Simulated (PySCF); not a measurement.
System: C₆H₆Cl₂Si (SMILES C=C1C=C([SiH](Cl)Cl)C1=C).

Input

```
{"job": {"kind": "nmr", "xc": "PBE0", "basis": "pcSseg-1"}, "charge": 0, "multiplicity": 1}
C     -2.404270    -1.074967    -0.811031
C     -1.186938    -0.709267    -0.443851
C      0.145697    -1.319394    -0.423888
C      0.738327    -0.206673     0.092963
Si     2.480877     0.260315     0.573712
Cl     3.088745     1.823690    -0.554740
Cl     3.675906    -1.332312     0.232376
C     -0.558000     0.518003     0.128971
C     -0.964773     1.713461     0.510884
H     -2.600117    -2.054611    -1.213720
H     -3.242541    -0.405720    -0.722319
H      0.512458    -2.286242    -0.713134
H      2.585417     0.635546     1.978290
H     -1.998931     2.004351     0.438490
H     -0.276270     2.441808     0.905084
```

Run with:

```sh
OMP_NUM_THREADS=1 python probes_run.py task.json out
```

Geometry: GFN2-xTB.

Method: PBE0/pcSseg-1, SCF density, gas phase, non-relativistic in PySCF 2.14.0.

What can the converged electron density and electron localisation function tell about the bonding?

C–C (1.32 Å): ρ is about 2.3 e/Å³ halfway; the ELF peaks at about 0.90 between the atoms (a short, multiple covalent bond).
C–Si (1.87 Å): ρ is about 0.97 e/Å³ halfway; the ELF peaks at about 0.95 between the atoms; localised, covalent bonding.
Si–Cl (2.02 Å): the density is about 0.97 e/Å³ at the midpoint; the ELF peaks at about 0.90 between the atoms (a polar covalent bond).
C–H (1.07 Å): ρ is about 2.1 e/Å³ halfway; the ELF climbs to about 1 towards the hydrogen, as it does in any bond to H: an ordinary covalent bond to hydrogen.

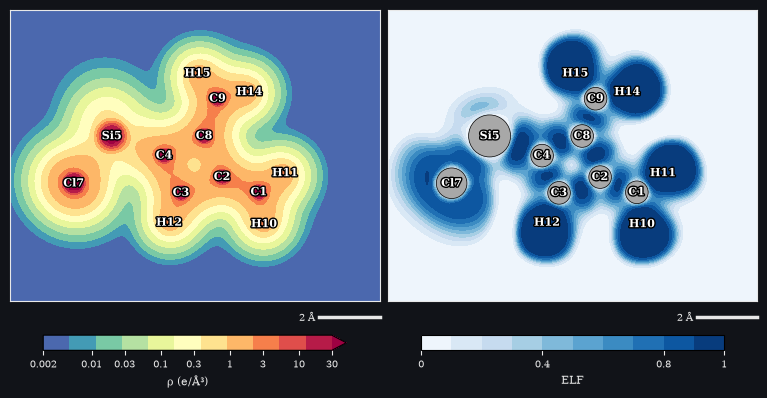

Computed electron density and electron localisation function on the plane of atoms H10, C1 and H11, in this order. Grey discs cover the atomic cores in the ELF map. 

Run time: the PBE0/pcSseg-1 NMR shielding run behind this (15 atoms in its input) needed 79 s (wall time) on one thread of Arm Neoverse N1, with a peak memory of 0.91 GiB. The host was shared with other jobs.
